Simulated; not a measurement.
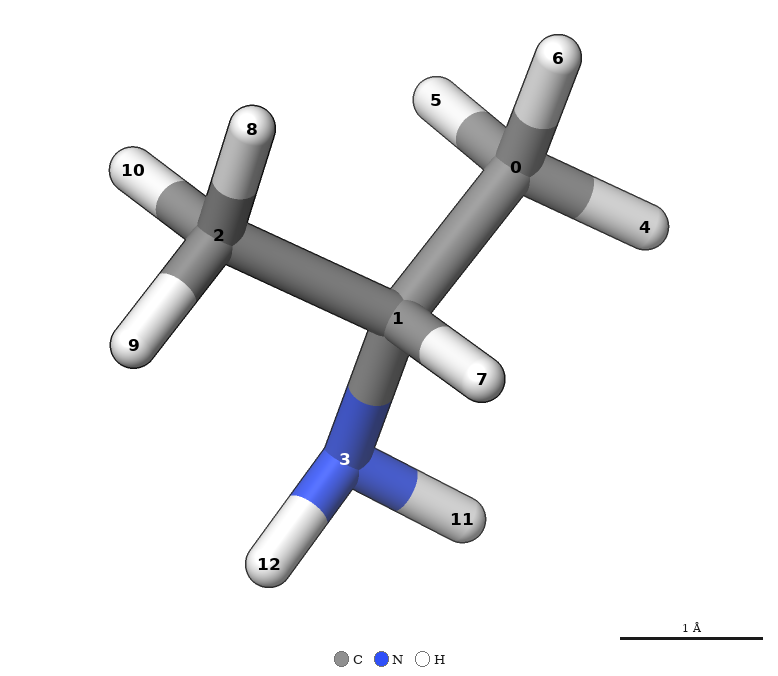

Starting geometry of the run. Atoms are numbered from 0, in the order of the input.

Input:

```yaml
crystal:
  periodic: [false, false, false]
  atoms:
    - {symbol: C, position_ang: [-0.808969, 0.917396, -0.657489]}
    - {symbol: C, position_ang: [-0.090518, -0.317159, -0.145730]}
    - {symbol: C, position_ang: [1.385754, -0.046452, 0.076831]}
    - {symbol: N, position_ang: [-0.691451, -0.720908, 1.120379]}
    - {symbol: H, position_ang: [-1.872138, 0.717092, -0.818866]}
    - {symbol: H, position_ang: [-0.724823, 1.729177, 0.069537]}
    - {symbol: H, position_ang: [-0.384683, 1.251255, -1.607130]}
    - {symbol: H, position_ang: [-0.177510, -1.102385, -0.916393]}
    - {symbol: H, position_ang: [1.871403, 0.260672, -0.852211]}
    - {symbol: H, position_ang: [1.900177, -0.939619, 0.443046]}
    - {symbol: H, position_ang: [1.514498, 0.745571, 0.818963]}
    - {symbol: H, position_ang: [-1.673904, -0.934124, 0.995968]}
    - {symbol: H, position_ang: [-0.247826, -1.560517, 1.473095]}
basis:
  gaussian: {orbitals: "6-31G*"}
hamiltonian: {xc: {name: revPBE}, dispersion: d3bjatm}
md: {timestep: 0.5 fs, n_steps: 50, ensemble: nve, temperature: 1000, initial_velocities: maxwell_boltzmann, seed: 76}
```

Command:

```sh
dft run in.yaml --threads 4 --pin off --events-out ev --progress --plain --max-ram 10444MiB
```

What the program printed (its end):

```
mean field -4745.32986513 eV, -174.3876560434 hartree, gradient 2.3e-5 eV, S^2 0.000000; 0 other end points of the search recorded, 0 dependent functions left out
the calculation of the forces begins
reference -4745.32989147 eV, -174.3876570115 hartree; 17, 17 occupied and 61, 61 virtual orbitals, 1085 factors
1085 factors; their error is unknown
mean field -4745.32986513 eV, -174.3876560434 hartree, gradient 2.2e-5 eV, S^2 0.000000; 1 other end points of the search recorded, 0 dependent functions left out
the calculation of the forces begins
reference -4745.32989147 eV, -174.3876570115 hartree; 17, 17 occupied and 61, 61 virtual orbitals, 1085 factors
md step    50: t =    25.00 fs  T =   341.6 K  F+E_penalty+E_count = -4745.93289001 eV  E_kin = 0.485759 eV  conserved = -4745.44713064 eV  (46 SCF iters, 3 dispersion substeps)
Total energy: -4745.93291636 eV, -174.4098177673 hartree
Atom 0 at    -0.763080     0.975634    -0.752109 Å, force    -3.720806    -0.261814     3.005088 eV/Å
Atom 1 at    -0.206115    -0.306729    -0.232232 Å, force     2.169175    -2.014288     1.661981 eV/Å
Atom 2 at     1.344542    -0.071432     0.106192 Å, force    -0.041918    -1.273090    -2.695009 eV/Å
Atom 3 at    -0.663702    -0.752341     1.209403 Å, force    -0.120737    -0.578007    -0.286574 eV/Å
Atom 4 at    -1.742693     0.894435    -1.286851 Å, force     0.534901    -0.091150     0.043061 eV/Å
Atom 5 at    -1.005893     1.529026     0.206670 Å, force     0.031121     0.003916    -0.736708 eV/Å
Atom 6 at    -0.094083     1.566631    -1.257072 Å, force     1.979422     1.426322    -1.817660 eV/Å
Atom 7 at    -0.330000    -1.142464    -0.955770 Å, force     0.198480     0.123716     0.130319 eV/Å
Atom 8 at     1.935458     0.319257    -0.771547 Å, force    -0.456157    -0.165991     0.433424 eV/Å
Atom 9 at     1.841704    -1.026509     0.402111 Å, force    -0.234750     0.287197    -0.065421 eV/Å
Atom 10 at     1.437401     0.631148     0.895051 Å, force    -0.006163     1.021648     1.155690 eV/Å
Atom 11 at    -1.160442    -1.696862     1.321645 Å, force     0.346512     1.382123    -1.058114 eV/Å
Atom 12 at     0.259833    -0.991328     1.623030 Å, force    -0.679081     0.139416     0.229924 eV/Å
Dipole moment:     0.185142    -0.204763    -0.130612 e Å
```

The calculation finished and met its thresholds.

Timing: the run behind this (13 atoms in its input) needed 35 s on 4 threads of Arm Neoverse V2. The host was shared, and the program was a development build.
